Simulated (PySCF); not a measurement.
## Run report: V⁻, atomic calculation

V⁻, configuration 1s2 2s2 2p6 3s2 3p6 3d4 4s2, multiplicity 5. Computed at this level: unrestricted r2SCAN, aug-cc-pVDZ, non-relativistic, point nucleus (PySCF).

The input:
```python
from pyscf import gto, scf, dft, mp, cc
import basis_set_exchange as bse
mol = gto.M(atom="V 0 0 0", charge=-1, spin=4, symmetry="D2h",
            basis=gto.basis.parse(bse.get_basis("aug-cc-pVDZ", elements=["V"], fmt="nwchem")))
mf = dft.UKS(mol, xc="R2SCAN")
mf.irrep_nelec = {'Ag': (5, 4), 'B1g': (1, 0), 'B2g': (1, 0), 'B3g': (1, 0), 'B1u': (2, 2), 'B2u': (2, 2), 'B3u': (2, 2)}
mf.kernel()
```

The script is an equivalent of what the driver set up; the driver started from orbitals of its own, so the log can be shorter than this script's would be, and it computed the properties (radii, ⟨L²⟩, response) afterwards. It held the occupations shell by shell, which the script's counts by irreducible representation don't always enforce.

Output (extracts):
```
damping factor = 0
level_shift factor = 0
DIIS = <class 'pyscf.scf.diis.CDIIS'>
diis_start_cycle = 1
diis_space = 10
diis_damp = 0
SCF conv_tol = 1e-09
SCF conv_tol_grad = None
number electrons alpha = 14  beta = 10
XC functionals = R2SCAN
    J. W. Furness, A. D. Kaplan, J. Ning, J. P. Perdew, and J. Sun.,  J. Phys. Chem. Lett. 11, 8208-8215 (2020)
    J. W. Furness, A. D. Kaplan, J. Ning, J. P. Perdew, and J. Sun.,  J. Phys. Chem. Lett. 11, 9248-9248 (2020)
    J. W. Furness, A. D. Kaplan, J. Ning, J. P. Perdew, and J. Sun.,  J. Phys. Chem. Lett. 11, 8208-8215 (2020)
    J. W. Furness, A. D. Kaplan, J. Ning, J. P. Perdew, and J. Sun.,  J. Phys. Chem. Lett. 11, 9248-9248 (2020)
cycle= 1 E= -943.901250311728  delta_E= -0.0111  |g|= 0.0986  |ddm|= 1.97
cycle= 2 E= -943.883014340475  delta_E= 0.0182  |g|= 0.199  |ddm|= 0.821
cycle= 3 E= -943.906538874016  delta_E= -0.0235  |g|= 0.0136  |ddm|= 0.558
cycle= 4 E= -943.906674717447  delta_E= -0.000136  |g|= 0.000991  |ddm|= 0.062
cycle= 5 E= -943.906679068363  delta_E= -4.35e-06  |g|= 0.000811  |ddm|= 0.0149
cycle= 6 E= -943.906679782509  delta_E= -7.14e-07  |g|= 0.000286  |ddm|= 0.00546
cycle= 7 E= -943.906679857406  delta_E= -7.49e-08  |g|= 3.16e-05  |ddm|= 0.00158
cycle= 8 E= -943.906679858251  delta_E= -8.45e-10  |g|= 1.29e-06  |ddm|= 0.000135
converged SCF energy = -943.906679858251  <S^2> = 6.1848003  2S+1 = 5.0733817
```

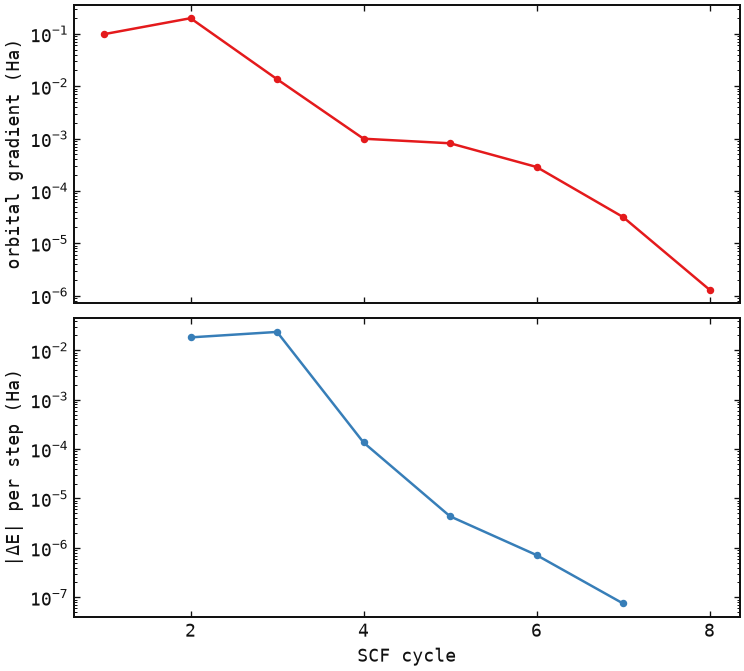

**Figure 1.** Convergence: orbital gradient and change of the energy from step to step (the smallest changes aren't drawn) against the SCF cycle. The residual comes down, with one marked jump up, by a factor of about 2, at step 2. It goes from 0.099 to 1.3×10⁻⁶ in 8 steps.

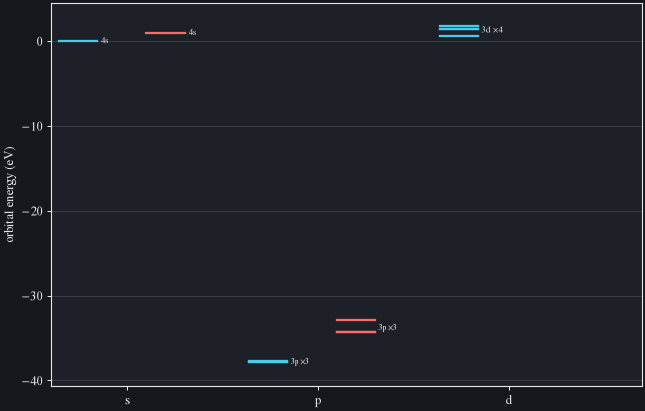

**Figure 2.** Orbital energies of the mean field, from the top down to −37.9 eV, by angular momentum, α spin at the left of each column and β at the right; ×n counts the orbitals under one label. The highest filled orbital is 3d α at 1.73 eV, the lowest empty one p β at 1.95 eV. A filled level above zero isn't a property of the atom (see the remarks).

Results in brief:

| quantity | value |
| --- | --- |
| outcome | converged; a filled orbital lies above zero |
| total energy | −943.906680 hartree |
| kinetic energy | 942.716805 hartree |
| ⟨S²⟩ | 6.185 |
| ⟨L²⟩ | 6.04 |
| SCF iterations | 8 |
| hardware | 1 CPU thread, shared host |
| CPU time | 3.8 s (integrals apart) |

Notes:

The highest filled orbital (3d, 1.73 eV) lies above zero. That is common for anions, where the functional's self-interaction leaves the outer electrons unbound; only the finite basis holds them, so such levels depend on it.
